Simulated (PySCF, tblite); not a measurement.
# C₆H₁₅BSSi: geometry, infrared bands and NMR shifts, part 2 of 2

tblite 0.8.0 and PySCF 2.14.0. Atoms count from 0. Earlier steps stand in the parts before.

### 3 Harmonic vibrations with GFN2-xTB

The job: settings as JSON, then the geometry in Å.

```
{"job": {"kind": "ir", "xc": "GFN2-xTB", "basis": "xTB"}, "charge": 0, "multiplicity": 1}
C     -4.313079    -0.420690     0.264752
C     -3.381580     0.055878    -0.540409
C     -2.243627     0.909211    -0.104880
Si    -0.619959    -0.091872    -0.148475
S     -0.456275    -0.844106    -2.168472
C      0.876911     1.013488     0.282702
B      2.167792     0.134881     0.326821
C      3.086295    -0.022437    -0.948994
C      2.546745    -0.625494     1.656474
H     -4.321130    -0.191786     1.318358
H     -5.108291    -1.051646    -0.092374
H     -3.390022    -0.192962    -1.593222
H     -2.158705     1.770085    -0.770654
H     -2.419748     1.281779     0.903993
H     -0.722899    -1.259932     0.732284
H      0.837141    -1.112903    -2.122833
H      0.652394     1.467956     1.246592
H      0.926050     1.813981    -0.456479
H      3.242457    -1.069442    -1.208174
H      2.714202     0.489080    -1.834145
H      4.079564     0.376854    -0.745478
H      2.974837    -1.609866     1.478283
H      1.708879    -0.740908     2.340540
H      3.310313    -0.059386     2.191346
```

The log of the run:

```text
mode    cm-1     km/mol
  1     -22.1      0.00
  2      31.0      0.28
  3      39.1      0.41
  4      60.6      1.12
  5      64.0      0.88
  6      79.2      2.02
  7      99.5      0.56
  8     119.9      1.43
  9     141.4      3.88
 10     171.9     23.81
 11     187.1     16.01
 12     258.2      2.13
 13     306.0      1.24
 14     316.1      0.94
 15     374.7      1.39
 16     409.1      3.19
 17     480.0     46.34
 18     594.0      5.22
 19     630.9    131.84
 20     637.8     80.98
 21     675.9     29.36
 22     706.5     42.55
 23     727.2      3.49
 24     748.3     53.26
 25     768.5     49.70
 26     775.5     27.14
 27     798.4    116.62
 28     848.4      3.58
 29     865.2    181.44
 30     883.1     18.52
 31     902.8      2.93
 32     954.5     19.86
 33     992.4     65.14
 34    1022.8      8.18
 35    1055.6     53.72
 36    1101.3    251.61
 37    1171.5    302.10
 38    1180.2     36.82
 39    1185.9    114.67
 40    1212.0      8.47
 41    1299.7      4.40
 42    1388.1     38.94
 43    1396.1     28.24
 44    1412.5     10.17
 45    1454.5      1.66
 46    1458.7      1.22
 47    1489.0      1.44
 48    1493.9      1.56
 49    1498.1      2.57
 50    1504.4      4.19
 51    1713.1     33.30
 52    2229.9    249.56
 53    2491.2     66.29
 54    2963.3     25.79
 55    2974.5     36.09
 56    2989.1     12.42
 57    2993.3     36.00
 58    2996.0      2.02
 59    2999.4     57.08
 60    3014.4     24.85
 61    3026.9     56.61
 62    3030.1     35.00
 63    3032.4     22.01
 64    3062.1     35.99
 65    3095.2     32.87
 66    3127.7     47.91
```

Which atoms move in the most intense modes:

```
cm⁻¹  km/mol                                  atoms
 631   131.8                               H14 73 %
 638    81.0                               H14 77 %
 798   116.6            C2 22 %, H12 21 %, H13 20 %
 865   181.4  B6 24 %, H23 12 %, H20 12 %, H21 12 %
1101   251.6            H16 38 %, H17 33 %, C5 23 %
1172   302.1                      B6 43 %, H12 13 %
1186   114.7                                B6 60 %
2230   249.6                               H14 97 %
```

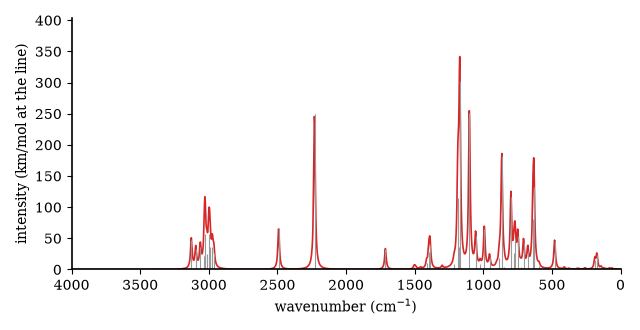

The infrared spectrum from these modes, unscaled. Lines are broadened to a width of 14 cm⁻¹ (Lorentzian).

### 4 Nuclear shieldings: PBE0/pcSseg-1

The job, as its differences from that of step 3:

```diff
@@ -1,2 +1,2 @@
-{"job": {"kind": "ir", "xc": "GFN2-xTB", "basis": "xTB"}, "charge": 0, "multiplicity": 1}
+{"job": {"kind": "nmr", "xc": "PBE0", "basis": "pcSseg-1"}, "charge": 0, "multiplicity": 1}
 C     -4.313079    -0.420690     0.264752
```

Method: GIAO PBE0/pcSseg-1 NMR shielding, non-relativistic, gas phase.

The log of the run:

```text
coarse grid: 20152 points
cycle   1  E = -949.4281571720  dE =  6.792e-01  |g| = 6.292e-01  |ddm| = 4.289e+00
cycle   2  E = -949.4199150655  dE =  8.242e-03  |g| = 6.603e-01  |ddm| = 1.191e+00
cycle   3  E = -949.5353001562  dE = -1.154e-01  |g| = 3.124e-02  |ddm| = 6.383e-01
cycle   4  E = -949.5354448861  dE = -1.447e-04  |g| = 2.404e-02  |ddm| = 6.791e-02
cycle   5  E = -949.5355994568  dE = -1.546e-04  |g| = 6.579e-03  |ddm| = 3.084e-02
cycle   6  E = -949.5356090166  dE = -9.560e-06  |g| = 2.660e-03  |ddm| = 7.384e-03
final grid: 182712 points
cycle   7  E = -949.5883370956  dE = -4.851e-05  |g| = 1.187e-02  |ddm| = 3.600e-02
cycle   8  E = -949.5883168656  dE =  2.023e-05  |g| = 1.472e-02  |ddm| = 2.462e-02
cycle   9  E = -949.5883727764  dE = -5.591e-05  |g| = 2.157e-03  |ddm| = 1.418e-02
cycle  10  E = -949.5883739742  dE = -1.198e-06  |g| = 2.113e-04  |ddm| = 1.862e-03
cycle  11  E = -949.5883739843  dE = -1.009e-08  |g| = 7.920e-05  |ddm| = 3.207e-04
cycle  12  E = -949.5883739859  dE = -1.606e-09  |g| = 2.746e-05  |ddm| = 1.225e-04
cycle  13  E = -949.5883739860  dE = -1.842e-10  |g| = 3.497e-06  |ddm| = 3.109e-05
converged SCF energy = -949.5883739860

GIAO shielding tensors (ppm)
atom      isotropic    diamagn.    paramagn.     s11        s22        s33       span
  0 C       66.201     251.537    -185.336    -45.211     87.575    156.238    201.450
  1 C       45.436     257.521    -212.085    -77.916     50.450    163.775    241.691
  2 C      156.632     255.299     -98.666    141.930    153.741    174.225     32.295
  3 Si     352.178     883.642    -531.463    336.347    352.576    367.611     31.264
  4 S      740.240    1061.082    -320.842    670.688    691.748    858.284    187.596
  5 C      152.545     261.505    -108.960    123.467    162.487    171.682     48.215
  6 B       14.965     190.461    -175.495    -42.734    -35.203    122.834    165.568
  7 C      170.301     253.366     -83.065    152.078    174.490    184.334     32.256
  8 C      172.033     253.156     -81.123    153.856    174.893    187.351     33.495
  9 H       26.349      30.946      -4.597     22.698     25.441     30.908      8.210
 10 H       26.472      26.874      -0.402     23.239     25.257     30.920      7.681
 11 H       25.552      30.802      -5.250     22.776     23.297     30.583      7.807
 12 H       29.696      32.725      -3.030     26.310     28.734     34.043      7.733
 13 H       29.785      34.383      -4.598     25.771     29.231     34.352      8.581
 14 H       26.825      33.452      -6.627     23.978     25.191     31.306      7.328
 15 H       31.765      34.833      -3.068     22.309     29.052     43.932     21.623
 16 H       30.223      35.588      -5.365     26.554     29.051     35.064      8.510
 17 H       30.143      35.194      -5.050     27.759     28.744     33.927      6.168
 18 H       31.000      31.198      -0.198     27.950     29.794     35.255      7.306
 19 H       30.690      33.167      -2.477     26.926     31.242     33.903      6.978
 20 H       30.772      28.579       2.193     26.504     28.698     37.114     10.610
 21 H       30.865      30.950      -0.084     27.523     29.357     35.715      8.192
 22 H       30.809      33.738      -2.929     26.895     31.001     34.531      7.637
 23 H       31.122      29.074       2.048     27.066     28.886     37.415     10.349
```

Wall time 99 s (1 thread of Arm Neoverse N1, shared host); peak memory 1.1 GiB.

The references, computed at this level on geometries of the same kind, shield at (ppm): 1H TMS 31.72, 13C TMS 186.9, 29Si TMS 349.2, 11B BF3·OEt2 100.1, 33S CS2 504. Their shielding less the atom's gives the shift. The references are single molecules in the gas phase. Atoms listed in one row are averaged.

```
                       atoms                                  environment  σ (ppm)  δ (ppm)  δ scaled to CDCl3
                          C1                                    alkene CH     45.4    141.5              136.2
                          C0                         terminal =CH2 carbon     66.2    120.7              115.9
                          C5                   sp3 CH2 bonded to B and Si    152.5     34.4               31.6
                          C2                 allylic sp3 CH2 bonded to Si    156.6     30.3               27.7
                      C7, C8                    methyl carbon bonded to B    171.2     15.8               13.5
                         H11                     hydrogen on an alkene CH    25.55     6.16               5.92
                          H9           hydrogen on a terminal =CH2 carbon    26.35     5.37               5.17
                         H10           hydrogen on a terminal =CH2 carbon    26.47     5.24               5.05
                         H14       hydrogen on a silicon bonded to 2 C, S    26.82     4.89                  –
                         H12  hydrogen on an allylic sp3 CH2 bonded to Si    29.70     2.02               2.01
                         H13  hydrogen on an allylic sp3 CH2 bonded to Si    29.78     1.93               1.93
                         H17    hydrogen on an sp3 CH2 bonded to B and Si    30.14     1.57               1.59
                         H16    hydrogen on an sp3 CH2 bonded to B and Si    30.22     1.49               1.51
H18, H19, H20, H21, H22, H23      hydrogen on a methyl carbon bonded to B    30.88     0.84               0.90
                         H15            hydrogen on a sulfur bonded to Si    31.76    -0.05                  –
                         Si3                  silicon bonded to 2 C, S, H    352.2     -3.0                  –
                          S4                       sulfur bonded to Si, H      740     -237                  –
                          B6                          boron bonded to 3 C     15.0     85.1                  –
```

The scaled column applies a straight-line fit of computed shieldings to shifts measured in CDCl3, with any fitted terms for Cl, Br or S neighbours (root-mean-square error 0.16 ppm for H, 1.9 ppm for C).

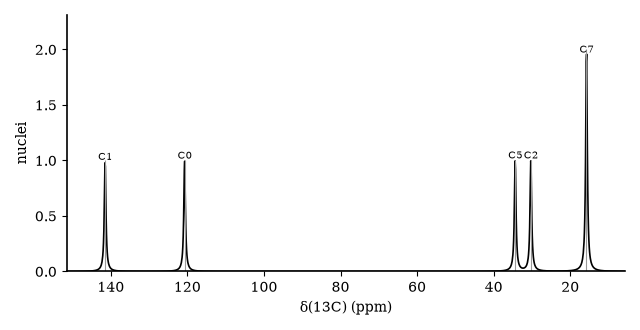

13C lines at the computed shifts, without couplings. Lines are broadened to a width of 0.50 ppm (Lorentzian).

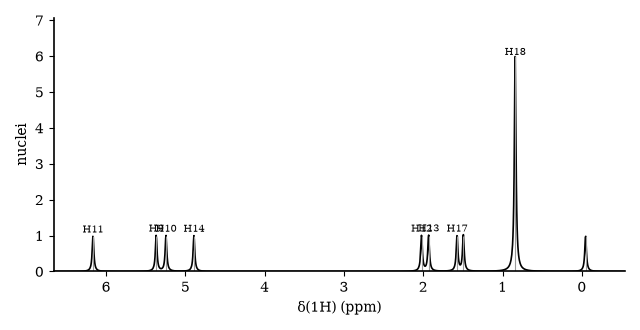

1H lines at the computed shifts, without couplings. Lines are broadened to a width of 0.02 ppm (Lorentzian).

The run also stored atomic charges by several schemes (e):

```
 atoms  Mulliken    IAO  Hirshfeld  ESP fit
    C0     -0.15  -0.33      -0.11    -0.48
    C1     -0.27  -0.13      -0.04    -0.22
    C2     -0.47  -0.53      -0.15    -0.07
   Si3      0.72   0.87       0.36     0.43
    S4     -0.40  -0.34      -0.15    -0.46
    C5     -0.70  -0.67      -0.23    -0.96
    B6      0.34   0.32       0.19     0.85
C7, C8     -0.49  -0.58      -0.20    -0.75
```

Hirshfeld charges:

C0 -0.11; C1 -0.04; C2 -0.15; Si3 0.36; S4 -0.15; C5 -0.23; B6 0.19; C7 -0.20; C8 -0.20; H9 0.04; H10 0.05; H11 0.04; H12 0.05; H13 0.05; H14 -0.08; H15 0.05; H16 0.04; H17 0.04; H18 0.04; H19 0.03; H20 0.05; H21 0.04; H22 0.03; H23 0.05

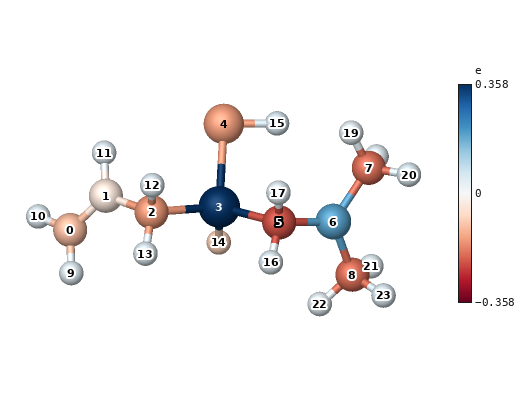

Hirshfeld charges, as colours on the atoms.

Mayer bond orders: C0–C1 1.97, C1–C2 1.05, C2–Si3 0.90, Si3–S4 1.03, Si3–C5 0.87, C5–B6 1.05, B6–C7 1.06, B6–C8 1.06.

### 5 Summary of results

What follows sums up all 2 parts.

```
                                                               quantity                                                            value
                              strongest single infrared mode (GFN2-xTB)                                            1172 cm⁻¹, 302 km/mol
                                           zero-point energy (GFN2-xTB)                                                   119.7 kcal/mol
13C shifts against TMS (PBE0/pcSseg-1, means over atoms taken as alike)                               141.5, 120.7, 34.4, 30.3, 15.8 ppm
 1H shifts against TMS (PBE0/pcSseg-1, means over atoms taken as alike)  6.16, 5.37, 5.24, 4.89, 2.02, 1.93, 1.57, 1.49, 0.84, -0.05 ppm
                                29Si shifts against TMS (PBE0/pcSseg-1)                                                         -3.0 ppm
                                 33S shifts against CS2 (PBE0/pcSseg-1)                                                         -237 ppm
                            11B shifts against BF3·OEt2 (PBE0/pcSseg-1)                                                         85.1 ppm
```

Over 281 steps the energy fell by 0.872 eV; of the close pairs, S4–H15 changed most, 1.401 to 1.322 Å. The lowest mode is imaginary (22i cm⁻¹), so the xTB geometry is not a minimum. The strongest single mode, at 1172 cm⁻¹, is spread over many atoms; the largest shares are those of B6, H12. GFN2-xTB is a fitted tight-binding method: band positions and strengths are rough. Its intensities can rank the bands wrongly. The most deshielded carbon is C1 (alkene CH), at 141.5 ppm: the olefinic region. H11 (hydrogen on an alkene CH) lies farthest downfield among hydrogen, at 6.16 ppm; olefinic region. At PBE0/pcSseg-1: The widest tensor belongs to C1: span 242 ppm, with a paramagnetic part of -212 ppm.
